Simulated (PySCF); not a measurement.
**Rh²⁺: atomic calculation**

Rh²⁺, configuration 1s2 2s2 2p6 3s2 3p6 3d10 4s2 4p6 4d6 5s1, multiplicity 4. Computed at this level: unrestricted PBE0, aug-cc-pVTZ-PP with ECP28, scalar-relativistic core potential (PySCF).

## Results in brief

| quantity | value |
| --- | --- |
| outcome | converged |
| total energy (valence electrons, under a core potential) | −108.945137 hartree |
| ⟨S²⟩ | 4.751 |
| ⟨L²⟩ | 6.01 |
| SCF iterations | 7 |
| hardware | 1 CPU thread, shared host |
| CPU time | 1.5 s (integrals apart) |

## Notes

The driver held the occupations shell by shell, and empty d levels lie below the filled 5s. The script shown fixes the counts by irreducible representation only, so by itself it can fall to another configuration. This is not the ground configuration of the species. ⟨S²⟩ is 4.75 where a pure state of this multiplicity has 3.75, so the determinant is spin-contaminated.

## Input file
```python
from pyscf import gto, scf, dft, mp, cc
mol = gto.M(atom="Rh 0 0 0", charge=2, spin=3, symmetry="D2h",
            basis="aug-cc-pVTZ-PP",
            ecp="aug-cc-pVTZ-PP")
mf = dft.UKS(mol, xc="PBE0")
mf.irrep_nelec = {'Ag': (3, 2), 'B1g': (1, 1), 'B2g': (1, 0), 'B3g': (1, 0), 'B1u': (1, 1), 'B2u': (1, 1), 'B3u': (1, 1)}
mf.kernel()
```

The script is an equivalent of what the driver set up; the driver started from orbitals of its own, so the log can be shorter than this script's would be, and it computed the properties (radii, ⟨L²⟩, response) afterwards. It held the occupations shell by shell, which the script's counts by irreducible representation don't always enforce.

## Log (extracts)
```
damping factor = 0
level_shift factor = 0
DIIS = <class 'pyscf.scf.diis.CDIIS'>
diis_start_cycle = 1
diis_space = 10
diis_damp = 0
SCF conv_tol = 1e-09
SCF conv_tol_grad = None
number electrons alpha = 9  beta = 6
XC functionals = PBE0
    C. Adamo and V. Barone.,  J. Chem. Phys. 110, 6158 (1999)
    M. Ernzerhof and G. E. Scuseria.,  J. Chem. Phys. 110, 5029 (1999)
cycle= 1 E= -108.945021230616  delta_E= -0.00702  |g|= 0.0212  |ddm|= 0.122
cycle= 2 E= -108.94514487879  delta_E= -0.000124  |g|= 0.0064  |ddm|= 0.0283
cycle= 3 E= -108.945139810538  delta_E= 5.07e-06  |g|= 0.00242  |ddm|= 0.0144
cycle= 4 E= -108.945137304322  delta_E= 2.51e-06  |g|= 0.000242  |ddm|= 0.00513
cycle= 5 E= -108.945137288696  delta_E= 1.56e-08  |g|= 7.67e-05  |ddm|= 0.000745
cycle= 6 E= -108.945137278675  delta_E= 1e-08  |g|= 5.25e-06  |ddm|= 0.000247
cycle= 7 E= -108.945137278683  delta_E= -7.15e-12  |g|= 6.51e-07  |ddm|= 1.47e-05
converged SCF energy = -108.945137278683  <S^2> = 4.7514756  2S+1 = 4.4727958
```

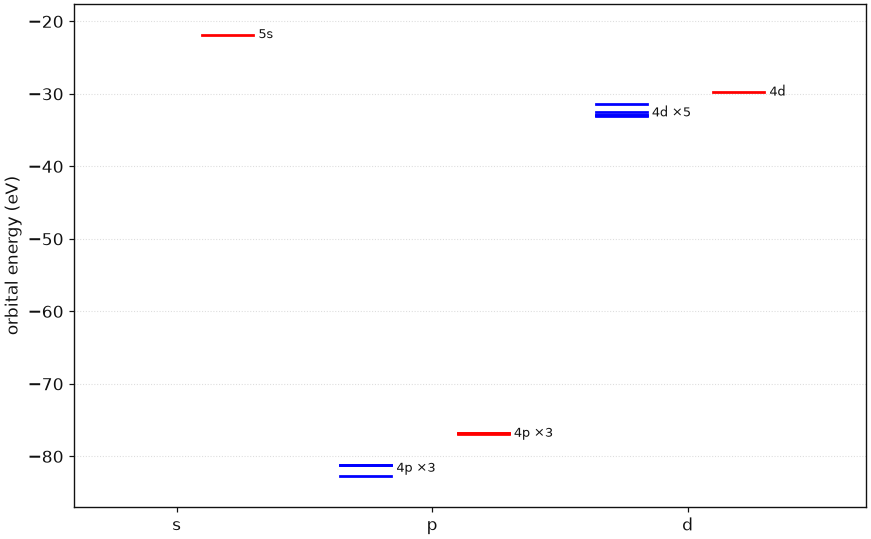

**Figure 1.** Orbital energies of the mean field, from the top down to −82.7 eV, by angular momentum, α spin at the left of each column and β at the right; ×n counts the orbitals under one label. Empty levels that the record names by l alone aren't drawn. The highest filled orbital is 5s β at −21.9 eV, the lowest empty one d β at −25.6 eV.
